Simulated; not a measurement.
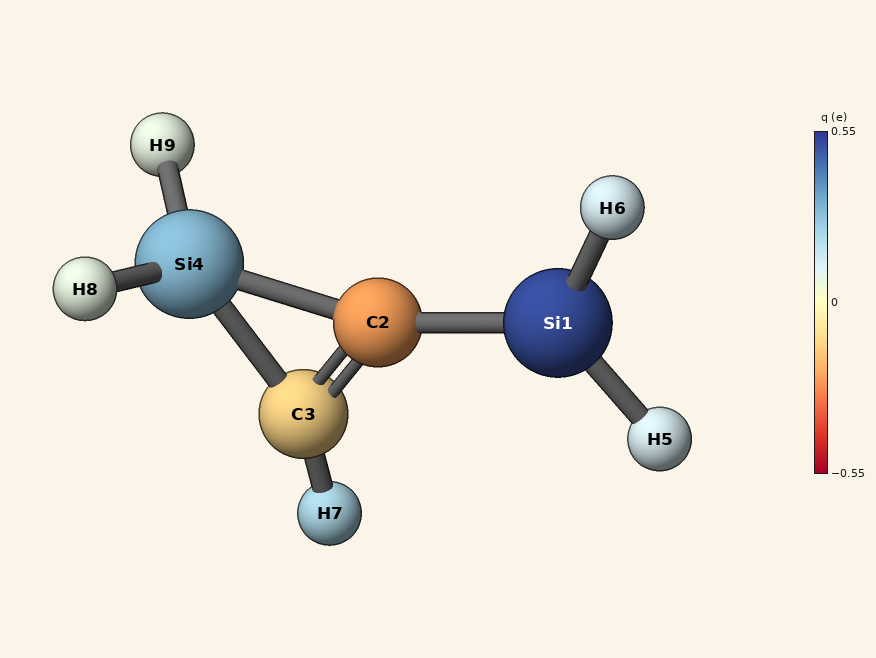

Atoms are coloured by their Mulliken charges. State: charge +1, singlet. Computed geometry: PBE0-D4/def2-TZVP optimisation. No frequency run is at hand to confirm it as a minimum. Properties computed with RKS PBE0-D4/def2-TZVP.

**Which atom carries the highest charge (most positive or least negative)?**

Si1 (0.50 e).

**And the lowest?**

C2 (−0.24 e).

List the Mulliken charges.

| atom | value (e) |
| --- | --- |
| Si1 | 0.50 |
| C2 | −0.24 |
| C3 | −0.13 |
| Si4 | 0.28 |
| H5 | 0.11 |
| H6 | 0.12 |
| H7 | 0.21 |
| H8 | 0.07 |
| H9 | 0.07 |

Mulliken values depend strongly on the basis set and can even reverse the polarity of a bond.

Run time: the PBE0-D4/def2-TZVP relaxation behind this (9 atoms in its input) needed 32 s (wall time) on 2 threads of Arm Neoverse V2. The host was shared with other jobs. The program was a development build.
